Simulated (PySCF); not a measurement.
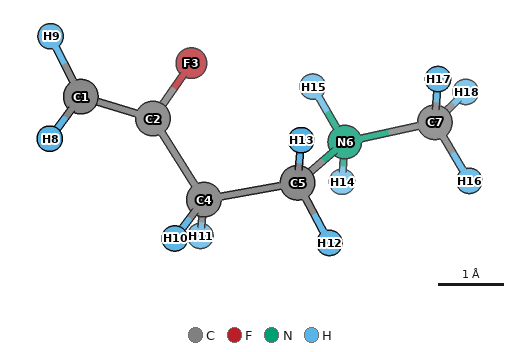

Figure 1. The structure (ball-and-stick view, seen at a tilt; atoms are numbered from 1 in the order of the input). Bond lengths as drawn: C–C 1.31 to 1.53 Å, C–F 1.37 Å, C–H 1.07 to 1.09 Å, C–N 1.47 to 1.49 Å and H–N 1.03 Å.

**NMR shielding calculation of C5H11FN (charge +1)**

- system: C5H11FN, charge +1, SMILES C=C(F)CC[NH2+]C
- method: GIAO PBE0/pcSseg-1 NMR shielding, non-relativistic, IEF-PCM tetrahydrofuran (PySCF 2.14.0)

The geometry comes from this level: GFN2-xTB. It belongs to a series of runs on one base structure; here: solvent tetrahydrofuran; PBE0/pcSseg-1. Figures and captions count atoms from 1; the log counts them from 0 in places.

Input file
```
{"job": {"kind": "nmr", "xc": "PBE0", "basis": "pcSseg-1", "solvent": "tetrahydrofuran", "pop": false}, "charge": 1, "multiplicity": 1}
C      3.045297    -0.019880     0.519127
C      1.747464    -0.166301     0.662408
F      1.078780     0.570775     1.609804
C      0.806485    -1.069416    -0.081346
C     -0.381303    -0.313874    -0.681948
N     -1.299263     0.187780     0.376473
C     -2.442312     0.955951    -0.148848
H      3.588648    -0.580717    -0.216704
H      3.600772     0.659289     1.140491
H      1.359095    -1.553977    -0.884535
H      0.446430    -1.852946     0.592969
H     -0.946521    -0.971975    -1.344812
H     -0.026867     0.542646    -1.259962
H     -1.642936    -0.610755     0.924715
H     -0.749376     0.774494     1.025681
H     -3.041507     0.331096    -0.808605
H     -2.083424     1.816353    -0.710189
H     -3.068222     1.307777     0.668347
```

The first line tells a small driver script what to run in PySCF; the rest is the geometry in Å.

Run as:
```bash
OMP_NUM_THREADS=1 python <driver script> task.json out
```

What the program printed
```
coarse grid: 14400 points
cycle   1  E = -351.0252494056  dE =  9.261e-01  |g| = 5.390e-01  |ddm| = 3.510e+00
cycle   2  E = -350.9875983596  dE =  3.765e-02  |g| = 7.168e-01  |ddm| = 8.228e-01
cycle   3  E = -351.0843534478  dE = -9.676e-02  |g| = 7.028e-02  |ddm| = 4.498e-01
cycle   4  E = -351.0853283252  dE = -9.749e-04  |g| = 3.335e-02  |ddm| = 7.711e-02
cycle   5  E = -351.0855861830  dE = -2.579e-04  |g| = 7.818e-03  |ddm| = 2.640e-02
cycle   6  E = -351.0855970481  dE = -1.087e-05  |g| = 2.785e-03  |ddm| = 6.373e-03
cycle   7  E = -351.0855987381  dE = -1.690e-06  |g| = 5.228e-04  |ddm| = 2.006e-03
final grid: 137728 points
cycle   8  E = -351.1319398211  dE = -4.887e-05  |g| = 9.085e-03  |ddm| = 2.713e-02
cycle   9  E = -351.1319347927  dE =  5.028e-06  |g| = 1.091e-02  |ddm| = 1.410e-02
cycle  10  E = -351.1319591712  dE = -2.438e-05  |g| = 1.503e-03  |ddm| = 7.453e-03
cycle  11  E = -351.1319595190  dE = -3.478e-07  |g| = 1.935e-04  |ddm| = 1.018e-03
cycle  12  E = -351.1319595246  dE = -5.671e-09  |g| = 5.565e-05  |ddm| = 1.475e-04
cycle  13  E = -351.1319595253  dE = -6.731e-10  |g| = 1.778e-05  |ddm| = 5.246e-05
```

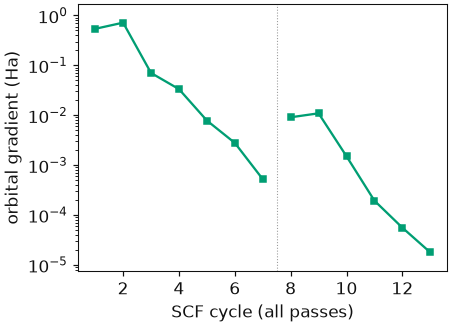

Figure 2. Convergence of the self-consistent field: orbital gradient against the SCF cycle. The dotted line marks the change from a coarse to the final integration grid. The first 7 cycles use a coarse grid, the final grid takes over at cycle 8, and the field converges after 13 cycles in all.

```
converged SCF energy = -351.1319595253

GIAO shielding tensors (ppm)
atom      isotropic    diamagn.    paramagn.     s11        s22        s33       span
  0 C       85.997     255.395    -169.398    -14.675    112.499    160.166    174.841
  1 C       10.321     254.134    -243.813    -95.671     57.592     69.044    164.715
  2 F      276.065     480.215    -204.150    188.171    298.700    341.324    153.153
  3 C      152.783     249.572     -96.790    141.823    152.252    164.273     22.450
  4 C      132.731     251.611    -118.880    105.166    130.251    162.776     57.610
  5 N      200.512     323.384    -122.873    186.810    202.789    211.936     25.125
  6 C      150.252     242.705     -92.454    127.364    133.276    190.116     62.753
  7 H       26.506      29.801      -3.296     24.115     25.013     30.389      6.273
  8 H       26.355      28.689      -2.333     23.208     24.653     31.205      7.996
  9 H       28.812      30.900      -2.087     24.070     27.759     34.609     10.539
 10 H       28.736      30.415      -1.679     24.908     27.572     33.728      8.820
 11 H       28.063      31.666      -3.603     22.837     28.102     33.250     10.413
 12 H       28.265      32.770      -4.505     24.069     28.431     32.294      8.226
 13 H       26.803      31.081      -4.278     19.754     24.874     35.782     16.028
 14 H       24.978      33.074      -8.096     14.772     23.888     36.274     21.502
 15 H       28.593      26.478       2.115     24.362     26.376     35.040     10.678
 16 H       28.591      27.615       0.976     24.287     26.745     34.739     10.452
 17 H       28.327      25.376       2.951     23.685     25.552     35.744     12.059
```

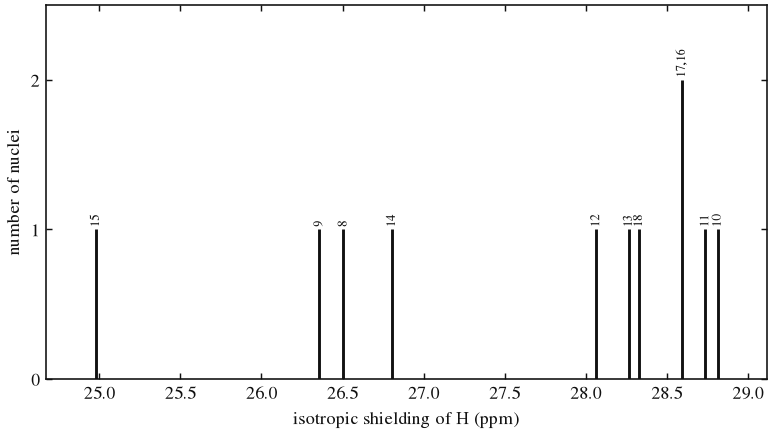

Figure 3. Isotropic shieldings of the hydrogen nuclei in this fixed geometry, labelled by atom number; shielding grows to the right, so chemical shift grows to the left. The least shielded is H15 (25.0 ppm), the most shielded H10 (28.8 ppm).

Key numbers

```csv
quantity,value
outcome,converged
total energy,−351.131960 hartree
HOMO,−8.25 eV
LUMO,−0.33 eV
"isotropic shielding, C",10.3 to 152.8 ppm
"isotropic shielding, F",276.1 ppm
"isotropic shielding, N",200.5 ppm
"isotropic shielding, H",25.0 to 28.8 ppm
hardware,"1 CPU thread, shared host"
wall time,31 s
peak memory,0.9 GiB
```

Settings chosen away from the usual ones: solvent tetrahydrofuran; PBE0/pcSseg-1.

Hardware used: one thread of Intel Xeon at 2.7 GHz. The machine was shared with other jobs.
